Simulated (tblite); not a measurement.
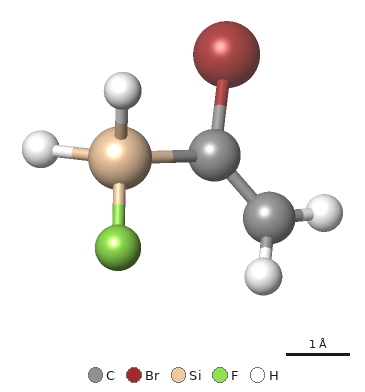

C₂H₄BrFSi, before the relaxation. The picture is a ball-and-stick view, seen at a tilt.

Level of theory: GFN2-xTB geometry optimisation, gas phase in tblite.

```xyz
9

C    -1.4466    0.0800   -0.5752
C    -0.4514    0.4193    0.2378
Br   -0.6748    1.7239    1.5745
Si    1.2448   -0.3344    0.1851
F     1.2628   -1.4332   -0.9791
H    -2.4341    0.5576   -0.5024
H    -1.3413   -0.6703   -1.3514
H     1.5701   -1.0200    1.4787
H     2.2840    0.6831   -0.0931
```

Q: Predict the outcome.

A: After 18 geometry steps the energy has fallen by 0.086 eV. Si4 moves most after the best rigid fit: 0.057 Å. Largest moves by element: Si 0.057 Å, H 0.054 Å, F 0.036 Å, Br 0.035 Å, C 0.022 Å. Among the contacts that change: Si4–H8 1.500 → 1.453 Å, C2–Br3 1.881 → 1.926 Å, C2–Si4 1.857 → 1.888 Å, Si4–H9 1.481 → 1.452 Å. Bond angles that change, for instance: H8–Si4–H9 108.9° → 116.3°, C1–C2–Si4 124.3° → 127.8°, C2–C1–H7 122.8° → 119.6°. Cost: 0.09 s on 1 thread of Arm Neoverse V1, with other jobs on the host.

The structure at the end:

```xyz
9

C    -1.4607    0.0933   -0.5699
C    -0.4509    0.4003    0.2260
Br   -0.7015    1.7449    1.5821
Si    1.2889   -0.3319    0.2210
F     1.2926   -1.4236   -0.9608
H    -2.4320    0.5574   -0.5040
H    -1.3294   -0.6577   -1.3313
H     1.5398   -1.0547    1.4558
H     2.2669    0.6780   -0.1441
```

The end point in the same view:

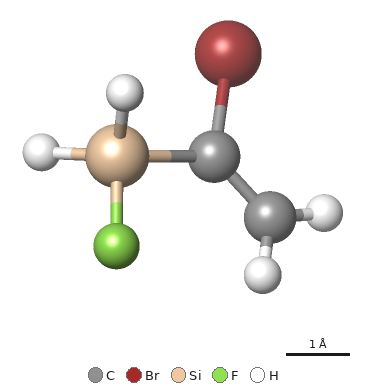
